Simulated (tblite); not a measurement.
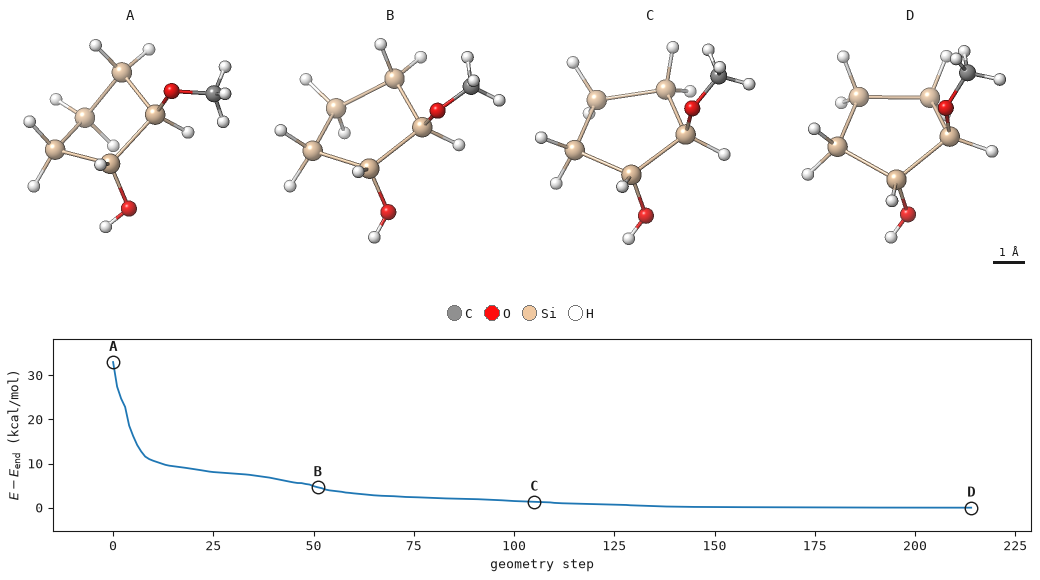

Frames of a relaxation of CH12O2Si5, marked on the history of the run. A ball-and-stick model, seen at a tilt.

The calculation used GFN2-xTB geometry optimisation, gas phase (tblite). 

> What happens along the run?

After 214 geometry steps the energy has fallen by 33.0 kcal/mol. The atom that moves furthest after the best rigid fit is an H atom (2.75 Å). By element the largest moves are H 2.75 Å, Si 1.37 Å, C 1.12 Å, O 0.68 Å. Some distances before and after: Si–Si 2.235 → 2.347 Å, Si–Si 2.259 → 2.348 Å, O–Si 1.706 → 1.648 Å, Si–Si 2.246 → 2.304 Å. Among the angles between lasting bonds that change: C–O–Si 107.7° → 125.8°, O–Si–Si 112.8° → 98.0°, Si–Si–H 108.0° → 121.7°. Groups turn about Si–Si by about 75°, Si–Si by about 75°, O–Si by about 60°. From step 0 to 51: an H atom moves most (1.20 Å), energy −28.4 kcal/mol. From step 51 to 105: an H atom moves most (1.25 Å), energy −3.29 kcal/mol. From step 105 to 214: H atoms move most (0.90 Å), energy −1.34 kcal/mol.

```json
{"step": "0", "E − E(0), kcal/mol": "0.00"}
{"step": "1", "E − E(0), kcal/mol": "-5.57"}
{"step": "2", "E − E(0), kcal/mol": "-8.28"}
{"step": "3", "E − E(0), kcal/mol": "-10.18"}
{"step": "4", "E − E(0), kcal/mol": "-14.39"}
{"step": "5", "E − E(0), kcal/mol": "-16.77"}
{"step": "6", "E − E(0), kcal/mol": "-18.79"}
{"step": "7", "E − E(0), kcal/mol": "-20.26"}
{"step": "8", "E − E(0), kcal/mol": "-21.42"}
{"step": "9", "E − E(0), kcal/mol": "-22.00"}
{"step": "10", "E − E(0), kcal/mol": "-22.37"}
{"step": "21", "E − E(0), kcal/mol": "-24.38"}
{"step": "31", "E − E(0), kcal/mol": "-25.34"}
{"step": "42", "E − E(0), kcal/mol": "-26.77"}
{"step": "53", "E − E(0), kcal/mol": "-28.91"}
{"step": "64", "E − E(0), kcal/mol": "-30.12"}
{"step": "74", "E − E(0), kcal/mol": "-30.61"}
{"step": "85", "E − E(0), kcal/mol": "-30.95"}
{"step": "96", "E − E(0), kcal/mol": "-31.28"}
{"step": "107", "E − E(0), kcal/mol": "-31.73"}
{"step": "117", "E − E(0), kcal/mol": "-32.11"}
{"step": "128", "E − E(0), kcal/mol": "-32.40"}
{"step": "139", "E − E(0), kcal/mol": "-32.76"}
{"step": "150", "E − E(0), kcal/mol": "-32.88"}
{"step": "160", "E − E(0), kcal/mol": "-32.91"}
{"step": "171", "E − E(0), kcal/mol": "-32.93"}
{"step": "182", "E − E(0), kcal/mol": "-32.97"}
{"step": "193", "E − E(0), kcal/mol": "-32.99"}
{"step": "203", "E − E(0), kcal/mol": "-33.00"}
{"step": "214", "E − E(0), kcal/mol": "-33.01"}
```

The GFN2-xTB geometry optimisation behind this (20 atoms in its input) needed 8.3 s on one thread of Intel Xeon at 2.7 GHz, with a peak memory of 0.18 GiB. The host was shared with other jobs.
